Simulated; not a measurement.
# Where in k electrons pass: Pd(110) / one layer of Rh(110) / Pd(110)

Electrons pass Pd(110) / one layer of Rh(110) / Pd(110) along the stacking direction (PBE). Each point is one wave vector in the plane, which is kept on the way through; one spin is counted, at 0.01 eV from the Fermi level. The mesh has 26 × 18 points. All parts share one lattice in the plane, so those that would have another are stretched or squeezed there. The atoms stand where they were built, without relaxation.

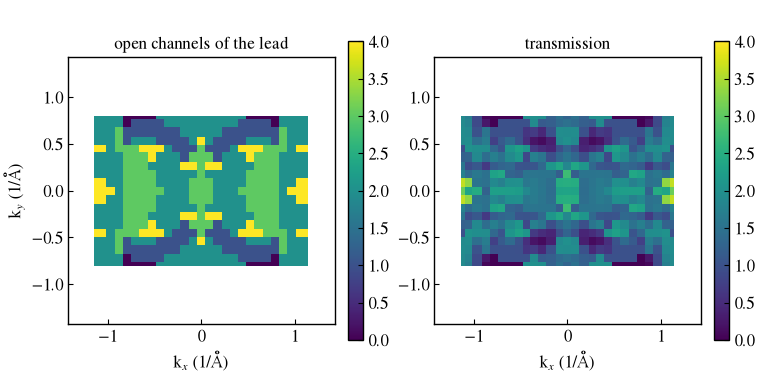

Averaged over the zone the lead offers 2.19 channels a cell and 1.4 pass, 65 %.

Values given without a source come from calculations.

The run (SCF and transmission, PBE, Pd13Rh, 14 atoms, k-mesh 14×10×2, cutoff 420 eV) took 12 min on 4 threads of Arm Neoverse V1, shared host.
